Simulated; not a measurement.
Be²⁺: atomic calculation

- system: the Be²⁺ ion in the configuration 1s2.
- method: non-relativistic Kohn-Sham, exchange-only PBE, spin-polarised, spherical densities, point nucleus (the in-house radial solver)

Key numbers:

- outcome: converged
- total energy: −13.574048 hartree
- kinetic energy: 13.574048 hartree
- electron–nucleus energy: −29.446079 hartree
- Hartree energy: 4.525461 hartree
- exchange–correlation energy: −2.227477 hartree
- radius at density 0.001 e/bohr³: 1.48 bohr
- SCF iterations: 12
- hardware: 1 thread of Intel Xeon @ 2.90GHz, 163 GiB of memory available, shared host

The input:
```
Z 4
configuration [He]
relativity non-relativistic
functional pbe,
spin polarised
nucleus point
```

Energies in input and log are in hartree, lengths in bohr.

The run was one of a batch that the task file lists, launched with:
```bash
python <driver script> task.json out
```

Log:
```
1s      1   1.0000          -4.82819386
1s      2   1.0000          -4.82819386
Etot -13.574047904792899
Ekin 13.574047904308953
Encl -29.44607889241322
Eh 4.5254605238599215
Exc -2.2274774405485536
err 5.070414679866425e-10
it 12
```

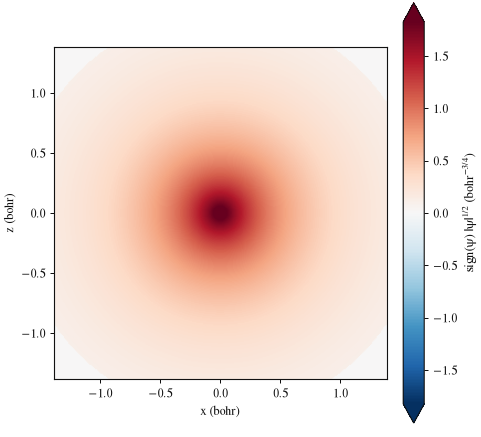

*The 1s orbital. In the xz plane through the nucleus, the colour gives the signed square root of ψ. The radial function comes from the spherical calculation and is multiplied by a real spherical harmonic; the overall sign is chosen so that the largest lobe of P(r) is positive.*

It has no angular node and no radial node. The maximum of P² lies at 0.265 bohr, ⟨r⟩ = 0.418 bohr, 90 % of the charge lies within 0.753 bohr, and the eigenvalue is −131.4 eV, with 2 electrons in the shell.

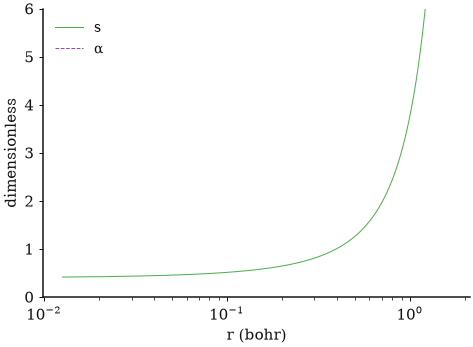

*The reduced density gradient s and the kinetic indicator α = (τ − τW)/τunif, the ingredients of GGAs and meta-GGAs.*

s starts near 0.41 at the inner end and grows in the tail, to 16.4 at 1.7 bohr (off the top of the plot). α shows no peak between shells.

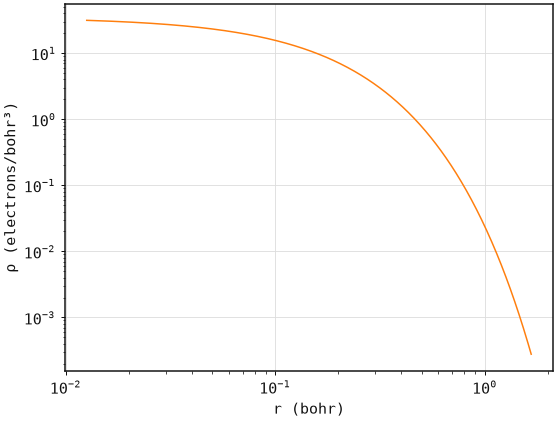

*The electron density ρ(r) on a logarithmic scale.*

The density falls from 31 electrons/bohr³ at the inner end (r = 0.013 bohr) to 0.001 at r = 1.48 bohr, a common measure of the size of an atom or ion. The highest occupied orbital, 1s (⟨r⟩ = 0.418 bohr, −131.4 eV), is also the most diffuse and sets the fall-off far out: over the last part drawn ln ρ falls by 6.6 per bohr, against 2√(−2ε) = 6.2 for the pure exponential. At the nucleus d ln ρ/dr is −8.1 per bohr, near the cusp value −2Z = −8.

Cost: the run behind this took 0.06 s (wall time) on one thread of Intel Xeon Platinum 8375C. The machine was shared with other jobs.
